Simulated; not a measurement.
# A thicker film of Li2Se (111) from two thinner ones

In a field along its normal an insulating film takes a dipole p. Written as a length, p/(ε₀AE), it should grow by 1 − 1/ε for each ångström added.

**Method.** Plane waves with PAW datasets (the program's set soft_2), PBEsol; antifluorite films relaxed at a bulk in-plane lattice constant near the measured one, then held in weak fields of both signs with a dipole correction (A is the cell's area, E the outer field).

```
    run  distance between the outer atoms (Å)  p/(ε₀AE) (Å)
2 units                                 4.749         5.877
3 units                                 8.172         8.528
5 units                                15.009             ?
```

Q: Estimate the withheld value from the rows shown.

Two rows fix a line: slope = (8.528 − 5.877) / (8.172 − 4.749) = 0.7745, intercept 2.1988. That slope means ε = 1/(1 − 0.7745) = 4.43. At 15.009 it gives 0.7745 × 15.009 + 2.1988 = 13.823 Å, beyond the rows fitted. Rounding of the rows alone allows about ±0.004 Å there; two rows can't show whether the line holds.

The run itself gives 13.811 Å: a miss of −0.012 Å, or 0.1 % of the value. The length is met to within 1 %, though ε is more sensitive than the length: the two thickest films give ε = 4.40.

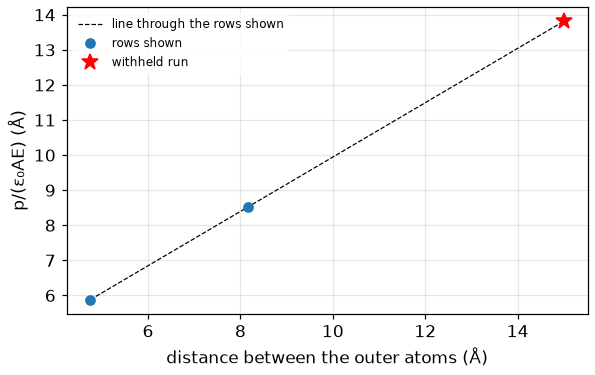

The fit and the withheld run.

**Limits.** This is the electronic response alone. A unit is one step of the cut along the normal (a plane, a pair of planes or a cell), and the layers relax along it, away from their bulk spacing where the functional's lattice constant differs from the one held.

Wall times in the study that this comes from, which may hold more runs than are used here (PBEsol, Li2Se, k-mesh 6×6×1, cutoff 420 eV), all on 4 threads of Arm Neoverse V2, shared host:

| run | atoms | runs | wall time |
| --- | --- | --- | --- |
| relaxation of atoms | 6 | 3 | 4.5 to 13 s each |
| SCF | 6 | 2 | 2.5 s each |
| relaxation of atoms | 9 | 3 | 7.3 to 23 s each |
| SCF | 9 | 2 | 4 to 4.3 s each |
| relaxation of atoms and DOS | 15 | 1 | 46 s |
| SCF | 15 | 2 | 9.3 to 9.6 s each |
| relaxation of atoms | 15 | 2 | 17 s each |

[Logs are printed without paths, hosts, clocks, repeated set-up lines and the standing remarks that a program may print on its own settings, such as how far it seeks lower states.]
